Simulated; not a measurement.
**N + NaF (NaNF) (quartet): an exchange reaction of three atoms**

Aim: map the energy of N + NaF (the system N + FNa), spin multiplicity 4 over two coordinates, and find its wells, ridges and stiffness.

Program: an electronic-structure code. Level of theory: UKS BHLYP-D4/def2-SVPD. These are calculated values, not measurements.

## 1. The part N (quartet) alone, at the geometry typed

input.yaml

```yaml
crystal:
  periodic: [false, false, false]
  atoms:
    - { symbol: "N", position_ang: [0.0, 0.0, 0.0] }
magnetization:
  spin_polarized: true
  initial_magnetization: 3
basis:
  gaussian: { orbitals: def2-SVPD }
hamiltonian:
  xc: { name: BHLYP }
```

The run is started by

```bash
$ dft run input.yaml --threads 1 --pin off --max-ram 2560MiB --backend cpu --events-out ev --progress --plain --runs-dir out
```

What it wrote:

```text
Warning: RAYON_NUM_THREADS=1 ignored (pool sized by the plan → 1); use --threads N
Engine: dft, x86_64-unknown-linux-gnu
Functional definition: BHLYP
  parameter a = 0.5
  exchange = (1 - a)*b88_x + a*exact_x
  correlation = lyp_c
189 factors; their error is unknown
mean field evaluation 1: about -1483.6716 eV, gradient 3.0e0 eV
mean field evaluation 2: about -1483.7116 eV, gradient 7.2e-1 eV
mean field evaluation 4: about -1483.7146 eV, gradient 8.1e-3 eV
mean field evaluation 8: about -1483.7239 eV, gradient 1.7e-4 eV
mean field -1483.72388258 eV, -54.5258469807 hartree, gradient 7.1e-6 eV, S^2 3.754913; 0 other end points of the search recorded, 0 dependent functions left out
reference -1483.72396299 eV, -54.5258499356 hartree; 5, 2 occupied and 15, 18 virtual orbitals, 189 factors
Total energy: -1483.72396299 eV, -54.5258499356 hartree
```

Wall time 0.64 s (1 thread of Intel Xeon at 2.50GHz (Skylake/Cascade Lake), shared host); peak memory 0.071 GiB.

## 2. Reference run: NaF, relaxed

input.yaml

```yaml
crystal:
  periodic: [false, false, false]
  atoms:
    - { symbol: Na, position_ang: [0.0, 0.0, 0.0] }
    - { symbol: F, position_ang: [2.26, 0.0, 0.0] }
basis:
  gaussian: { orbitals: def2-SVPD }
hamiltonian:
  xc: { name: BHLYP }
  dispersion: d4
output:
  forces: true
relax:
  f_tol: 0.003
  max_steps: 120
```

The run is started by

```bash
$ dft run input.yaml --threads 1 --pin off --max-ram 2560MiB --backend cpu --events-out ev --progress --plain --runs-dir out
```

What it wrote, cut to the lines that bear on the results:

```text
Warning: RAYON_NUM_THREADS=1 ignored (pool sized by the plan → 1); use --threads N
[...]
[... 1 set-up line as earlier in the session ...]
[...]
396 factors; integrals over basis functions are off by at most 2.3e-4 eV
[...]
mean field -7129.03414136 eV, -261.9871724620 hartree, gradient 5.4e-5 eV, S^2 0.000000; 0 other end points of the search recorded, 0 dependent functions left out
[...]
reference -7129.03428846 eV, -261.9871778678 hartree; 10, 10 occupied and 31, 31 virtual orbitals, 396 factors
relax step   1: F+E_penalty+E_count = -7129.04792433 eV  Δ(F+E_penalty+E_count) = +0.000e0 eV  max|allowed force component| = 1.802e0 eV/Å  Δτ_max = 0.0000 Å  (23 SCF iters, accepted)
[...]
relax step   3: F+E_penalty+E_count = -7129.43360301 eV  Δ(F+E_penalty+E_count) = -1.883e-2 eV  max|allowed force component| = 3.835e-1 eV/Å  Δτ_max = 0.0499 Å  (25 SCF iters, accepted)
[...]
relax step   4: F+E_penalty+E_count = -7129.43936661 eV  Δ(F+E_penalty+E_count) = -5.764e-3 eV  max|allowed force component| = 2.937e-3 eV/Å  Δτ_max = 0.0153 Å  (25 SCF iters, accepted)
396 factors; integrals over basis functions are off by at most 1.3e-4 eV
mean field -7129.42592907 eV, -262.0015703947 hartree, gradient 6.1e-5 eV, S^2 0.000000; 1 other end points of the search recorded, 0 dependent functions left out
[...]
reference -7129.42608327 eV, -262.0015760617 hartree; 10, 10 occupied and 31, 31 virtual orbitals, 396 factors
Total energy: -7129.43952082 eV, -262.0020698825 hartree
Atom 0 at     0.167568     0.000000     0.000000 Å, force    -0.002937     0.000000     0.000000 eV/Å
Atom 1 at     2.092432    -0.000000    -0.000000 Å, force     0.002937    -0.000000    -0.000000 eV/Å
Dipole moment:    -1.734427    -0.000000     0.000000 e Å
```

Run time: 14 s. Hardware: 1 thread of Intel Xeon at 2.50GHz (Skylake/Cascade Lake), shared host; peak memory 0.1 GiB.

Along the way:

| step | energy from step 1 (eV) | largest force component (eV/Å) |
| --- | --- | --- |
| 1 | 0.0000 | 1.8020 |
| 2 | -0.3668 | 0.6735 |
| 3 | -0.3857 | 0.3835 |
| 4 | -0.3914 | 0.0029 |

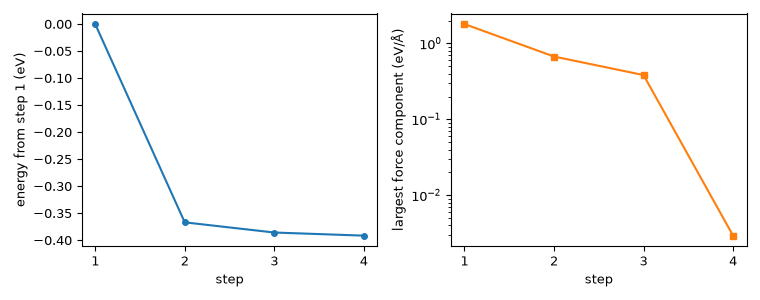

Energy and largest force along the relaxation.

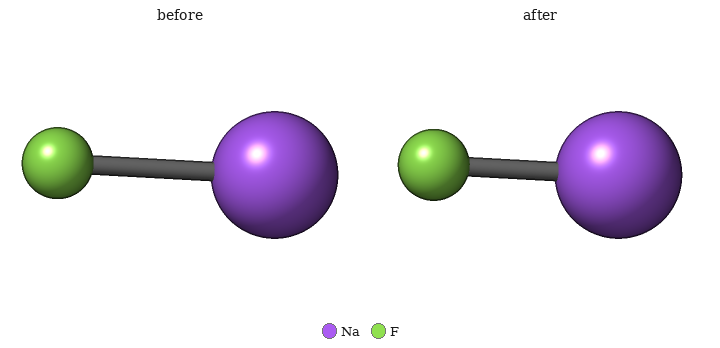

The geometry before (left) and after (right).

The bond:

| bond | before (Å) | after (Å) | change (Å) |
| --- | --- | --- | --- |
| Na1–F2 | 2.260 | 1.925 | -0.335 |

## 3. The grid

First coordinate, distance N1–Na2: 11 values from 1.896 to 3.896 Å. Second coordinate, distance Na2–F3: 11 values from 1.808 to 3.808 Å.

Nothing else is relaxed (the angle N1–Na2–F3 is fixed at 100 degrees). Energies count from N far from the relaxed NaF (each part in its own basis).

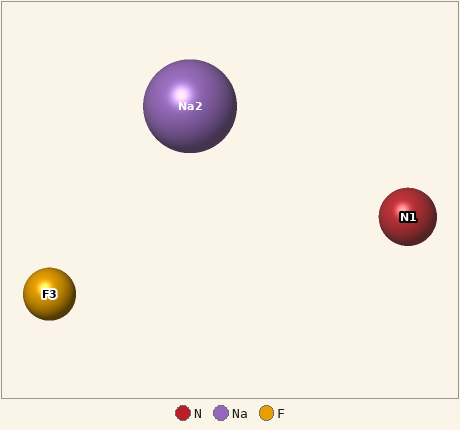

The geometry at distance N1–Na2 = 3.392 Å, distance Na2–F3 = 3.304 Å.

Of the runs on the grid, 3 are shown in the steps below; the others differ only in the two coordinates.

## 4. Point distance N1–Na2 = 3.392 Å, distance Na2–F3 = 3.304 Å

input.yaml

```yaml
crystal:
  periodic: [false, false, false]
  atoms:
    - { symbol: "N", position_ang: [-3.392, 0.0, 0.0] }
    - { symbol: Na, position_ang: [0.0, 0.0, 0.0] }
    - { symbol: F, position_ang: [0.573734, 3.253805, 0.0] }
magnetization:
  spin_polarized: true
  initial_magnetization: 3
basis:
  gaussian: { orbitals: def2-SVPD }
hamiltonian:
  xc: { name: BHLYP }
  dispersion: d4
output:
  forces: true
```

The run is started by

```bash
$ dft run input.yaml --threads 1 --pin off --max-ram 2560MiB --backend cpu --events-out ev --progress --plain --runs-dir out
```

What it wrote, cut to the lines that bear on the results:

```text
Warning: RAYON_NUM_THREADS=1 ignored (pool sized by the plan → 1); use --threads N
[...]
[... 1 set-up line as earlier in the session ...]
[...]
574 factors; integrals over basis functions are off by at most 1.0e-3 eV
[...]
mean field -8611.01289136 eV, -316.4488870031 hartree, gradient 4.6e-5 eV, S^2 3.754979; 0 other end points of the search recorded, 0 dependent functions left out
[...]
reference -8611.01307748 eV, -316.4488938432 hartree; 15, 12 occupied and 46, 49 virtual orbitals, 574 factors
Total energy: -8611.08634680 eV, -316.4515864410 hartree
Atom 0 at    -3.392000     0.000000     0.000000 Å, force     0.095985     0.001534     0.000000 eV/Å
Atom 1 at     0.000000     0.000000     0.000000 Å, force     0.146987     1.367358    -0.000000 eV/Å
Atom 2 at     0.573734     3.253805     0.000000 Å, force    -0.242972    -1.368892     0.000000 eV/Å
Dipole moment:    -0.595400    -2.991640    -0.000000 e Å
```

It took 5.8 s on 1 thread of Intel Xeon at 2.50GHz (Skylake/Cascade Lake), shared host; peak memory 0.14 GiB.

That is 200 kJ/mol from the zero.

## 5. The run at distance N1–Na2 = 2.314 Å, distance Na2–F3 = 3.066 Å

input.yaml

```yaml
crystal:
  periodic: [false, false, false]
  atoms:
    - { symbol: "N", position_ang: [-2.314, 0.0, 0.0] }
    - { symbol: Na, position_ang: [0.0, 0.0, 0.0] }
    - { symbol: F, position_ang: [0.532405, 3.019421, 0.0] }
magnetization:
  spin_polarized: true
  initial_magnetization: 3
basis:
  gaussian: { orbitals: def2-SVPD }
hamiltonian:
  xc: { name: BHLYP }
  dispersion: d4
output:
  forces: true
```

The run is started by

```bash
$ dft run input.yaml --threads 1 --pin off --max-ram 2560MiB --backend cpu --events-out ev --progress --plain --runs-dir out
```

What it wrote, cut to the lines that bear on the results:

```text
Warning: RAYON_NUM_THREADS=1 ignored (pool sized by the plan → 1); use --threads N
[...]
[... 1 set-up line as earlier in the session ...]
[...]
574 factors; integrals over basis functions are off by at most 6.3e-4 eV
[...]
mean field -8611.35605933 eV, -316.4614981934 hartree, gradient 3.9e-5 eV, S^2 3.756409; 4 other end points of the search recorded, 0 dependent functions left out
[...]
reference -8611.35622867 eV, -316.4615044168 hartree; 15, 12 occupied and 46, 49 virtual orbitals, 574 factors
Total energy: -8611.38400621 eV, -316.4625252224 hartree
Atom 0 at    -2.314000     0.000000     0.000000 Å, force    -0.485819     0.023856     0.000000 eV/Å
Atom 1 at     0.000000     0.000000     0.000000 Å, force     0.768267     1.474306     0.000000 eV/Å
Atom 2 at     0.532405     3.019421     0.000000 Å, force    -0.282448    -1.498162    -0.000000 eV/Å
Dipole moment:    -0.578464    -2.712364     0.000000 e Å
```

Run time: 7.8 s. Hardware: 1 thread of Intel Xeon at 2.50GHz (Skylake/Cascade Lake), shared host; peak memory 0.14 GiB.

On the map this point reads 172 kJ/mol.

## 6. The run at distance N1–Na2 = 2.708 Å, distance Na2–F3 = 1.908 Å

input.yaml

```yaml
crystal:
  periodic: [false, false, false]
  atoms:
    - { symbol: "N", position_ang: [-2.708, 0.0, 0.0] }
    - { symbol: Na, position_ang: [0.0, 0.0, 0.0] }
    - { symbol: F, position_ang: [0.331321, 1.879013, 0.0] }
magnetization:
  spin_polarized: true
  initial_magnetization: 3
basis:
  gaussian: { orbitals: def2-SVPD }
hamiltonian:
  xc: { name: BHLYP }
  dispersion: d4
output:
  forces: true
```

The run is started by

```bash
$ dft run input.yaml --threads 1 --pin off --max-ram 2560MiB --backend cpu --events-out ev --progress --plain --runs-dir out
```

What it wrote, cut to the lines that bear on the results:

```text
Warning: RAYON_NUM_THREADS=1 ignored (pool sized by the plan → 1); use --threads N
[...]
[... 1 set-up line as earlier in the session ...]
[...]
574 factors; integrals over basis functions are off by at most 4.1e-4 eV
[...]
mean field -8613.23007803 eV, -316.5303671107 hartree, gradient 8.2e-5 eV, S^2 3.754869; 0 other end points of the search recorded, 0 dependent functions left out
[...]
reference -8613.23026624 eV, -316.5303740273 hartree; 15, 12 occupied and 46, 49 virtual orbitals, 574 factors
Total energy: -8613.25929460 eV, -316.5314407995 hartree
Atom 0 at    -2.708000     0.000000     0.000000 Å, force     0.000748     0.006266     0.000000 eV/Å
Atom 1 at     0.000000     0.000000     0.000000 Å, force    -0.032916    -0.239900    -0.000000 eV/Å
Atom 2 at     0.331321     1.879013     0.000000 Å, force     0.032168     0.233634     0.000000 eV/Å
Dipole moment:    -0.362854    -1.652251     0.000000 e Å
```

Run time: 5.7 s. Hardware: 1 thread of Intel Xeon at 2.50GHz (Skylake/Cascade Lake), shared host; peak memory 0.14 GiB.

On the map this point reads −9 kJ/mol.

## 7. The map

121 points were computed. Energies in kJ/mol, from N far from the relaxed NaF (each part in its own basis):

```
distance Na2–F3 (Å) ↓, distance N1–Na2 (Å) →  1.896  1.996  2.143  2.314  2.504  2.708  2.926  3.154  3.392  3.640  3.896
                                       3.808    321    292    269    258    256    256    255    257    260    262    264
                                       3.552    299    270    246    234    230    228    227    229    232    234    236
                                       3.304    272    242    218    205    200    198    196    198    200    203    205
                                       3.066    239    210    185    172    167    165    163    164    167    169    171
                                       2.838    204    175    150    136    131    130    129    129    130    132    134
                                       2.620    167    137    112     99     94     93     93     93     94     96     98
                                       2.416    129    100     75     62     56     55     56     57     59     60     61
                                       2.226     96     66     42     28     23     22     23     24     25     26     28
                                       2.055     72     43     18      4     −1     −2     −1      0      1      2      3
                                       1.908     65     36     11     −2     −8     −9     −9     −8     −6     −5     −4
                                       1.808     75     46     21      7      1      0      1      2      3      4      5
```

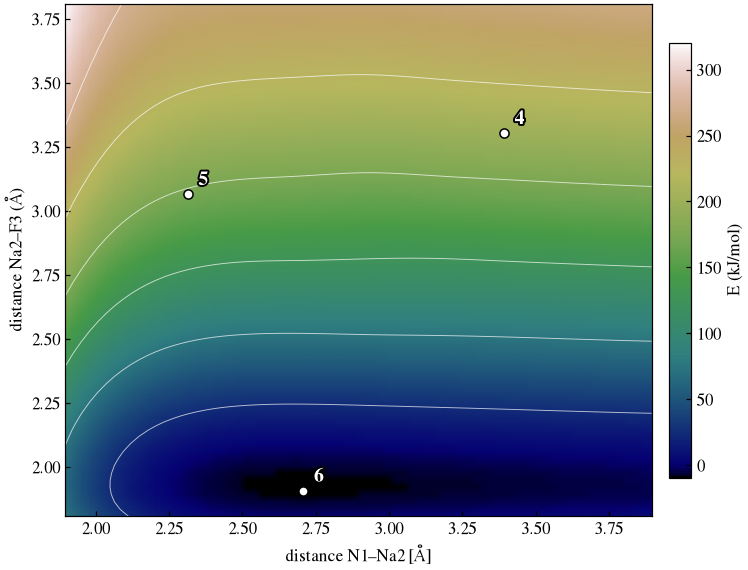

The map; numbers mark the steps of this session that print a point's run. The picture shows a smooth colour map.

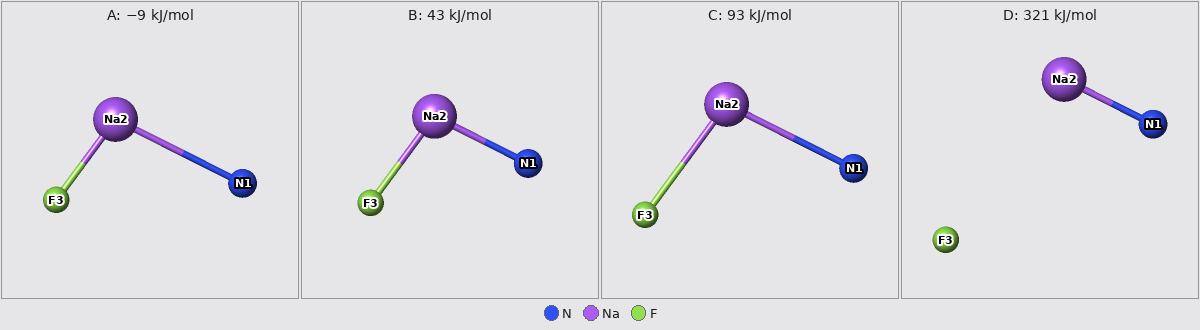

Structures on the grid, at one scale: A at distance N1–Na2 = 2.708 Å, distance Na2–F3 = 1.908 Å; B at distance N1–Na2 = 1.996 Å, distance Na2–F3 = 2.055 Å; C at distance N1–Na2 = 2.708 Å, distance Na2–F3 = 2.620 Å; D at distance N1–Na2 = 1.896 Å, distance Na2–F3 = 3.808 Å.

On the same grid, dipole moment (D):

```
distance Na2–F3 (Å) ↓, distance N1–Na2 (Å) →  1.896  1.996  2.143  2.314  2.504  2.708  2.926  3.154  3.392  3.640  3.896
                                       3.808   11.8   12.0   12.5   13.5   14.9   16.3   16.9   17.0   17.1   17.1   17.1
                                       3.552   12.9   13.0   13.7   14.6   15.4   15.7   15.8   15.8   15.9   15.9   15.9
                                       3.304   13.5   13.7   14.0   14.3   14.5   14.6   14.6   14.6   14.7   14.7   14.7
                                       3.066   13.0   13.1   13.2   13.3   13.4   13.4   13.5   13.5   13.5   13.5   13.5
                                       2.838   12.1   12.1   12.2   12.3   12.3   12.4   12.4   12.4   12.4   12.4   12.4
                                       2.620   11.1   11.1   11.2   11.3   11.3   11.3   11.3   11.4   11.4   11.4   11.4
                                       2.416   10.1   10.2   10.3   10.3   10.4   10.4   10.4   10.4   10.4   10.4   10.4
                                       2.226    9.3    9.3    9.4    9.4    9.5    9.5    9.5    9.5    9.6    9.6    9.6
                                       2.055    8.5    8.6    8.6    8.7    8.7    8.8    8.8    8.8    8.8    8.8    8.8
                                       1.908    7.9    7.9    8.0    8.0    8.1    8.1    8.1    8.2    8.2    8.2    8.2
                                       1.808    7.4    7.5    7.6    7.6    7.7    7.7    7.7    7.8    7.8    7.8    7.8
```

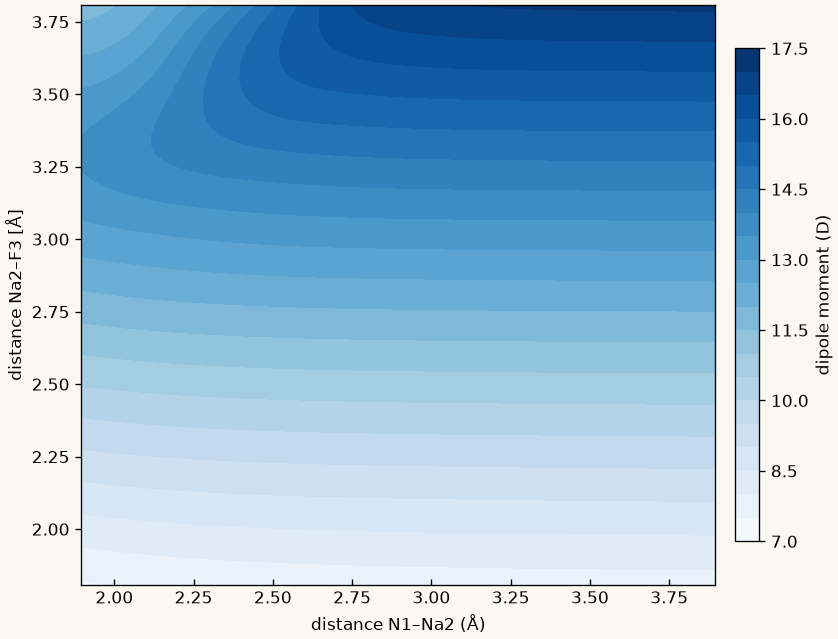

The dipole moment over the grid. Drawn: filled contours.

## 8. Outcome

```
               quantity                                                                                                                                                 value
           lowest point                                                                                       distance N1–Na2 = 2.708 Å, distance Na2–F3 = 1.908 Å, −9 kJ/mol
 highest computed point                                                                     distance N1–Na2 = 1.896 Å, distance Na2–F3 = 3.808 Å, 330 kJ/mol above the lowest
      dipole moment (D)  7.4 at distance N1–Na2 = 1.896 Å, distance Na2–F3 = 1.808 Å to 17.1 at distance N1–Na2 = 3.896 Å, distance Na2–F3 = 3.808 Å; 8.1 at the lowest point
time for the whole task                                                                                                                       15 min on 1 thread, shared host
```

In words: The lowest computed point is at distance N1–Na2 = 2.708 Å, distance Na2–F3 = 1.908 Å, −9 kJ/mol from N far from the relaxed NaF (each part in its own basis). The grid shows no other well, apart from its symmetry copies. The highest computed point, distance N1–Na2 = 1.896 Å, distance Na2–F3 = 3.808 Å, lies 330 kJ/mol above the lowest. Round the minimum the two coordinates are nearly uncoupled.
